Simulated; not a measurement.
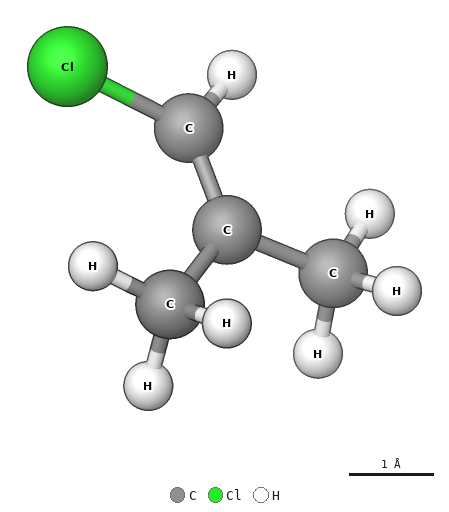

This is the input geometry for a relaxation of C4H7Cl. A ball-and-stick model, seen at a tilt.

The start comes from PBE-D4/def2-SVP.

The calculation used RKS PBE0-D4/def2-TZVP.

Input file:
```yaml
crystal:
  periodic: [false, false, false]
  atoms:
    - {symbol: C, position_ang: [-1.383489, -0.180412, 0.078717]}
    - {symbol: C, position_ang: [0.079236, 0.111521, -0.094287]}
    - {symbol: C, position_ang: [1.039615, -0.738480, 0.696180]}
    - {symbol: C, position_ang: [0.564429, 1.076969, -0.904651]}
    - {symbol: Cl, position_ang: [-0.416108, 2.137499, -1.880382]}
    - {symbol: H, position_ang: [-1.682126, -0.063509, 1.142940]}
    - {symbol: H, position_ang: [-2.013333, 0.485780, -0.538545]}
    - {symbol: H, position_ang: [-1.607075, -1.233922, -0.195925]}
    - {symbol: H, position_ang: [0.844784, -0.644916, 1.786890]}
    - {symbol: H, position_ang: [2.096566, -0.464788, 0.510634]}
    - {symbol: H, position_ang: [0.912289, -1.814524, 0.446665]}
    - {symbol: H, position_ang: [1.642114, 1.273382, -1.014237]}
basis:
  gaussian: {orbitals: def2-TZVP}
hamiltonian: {xc: pbe0, dispersion: d4}
relax: {f_tol: 0.005, max_steps: 150}
```

Command:
```bash
dft run in.yaml --threads 4 --pin off --events-out ev --progress --plain --max-ram 10444MiB
```

Q: Where does the relaxation end?

A: The atom that moves furthest after the best rigid fit is H12 (0.034 Å). Largest moves by element: H 0.034 Å, Cl 0.030 Å, C 0.018 Å. Near-neighbour distances that change, for instance: C2–C4 1.351 → 1.328 Å, C4–H12 1.101 → 1.082 Å, C4–Cl5 1.743 → 1.726 Å, C1–H6 1.111 → 1.095 Å. The energy falls by 1.35 kcal/mol in 6 geometry steps. Largest force component: 0.64 eV/Å at the start, 0.0011 eV/Å at the end. The run took 23 s on 4 threads of Arm Neoverse V2 (shared host).

Final geometry:

```xyz
12

C    -1.3720   -0.1791    0.0792
C     0.0782    0.1151   -0.0974
C     1.0290   -0.7307    0.6895
C     0.5608    1.0623   -0.8940
Cl   -0.4008    2.1176   -1.8634
H    -1.6566   -0.0657    1.1303
H    -2.0016    0.4733   -0.5233
H    -1.5840   -1.2181   -0.1932
H     0.8308   -0.6364    1.7622
H     2.0689   -0.4564    0.5080
H     0.9032   -1.7885    0.4364
H     1.6210    1.2511   -1.0002
```
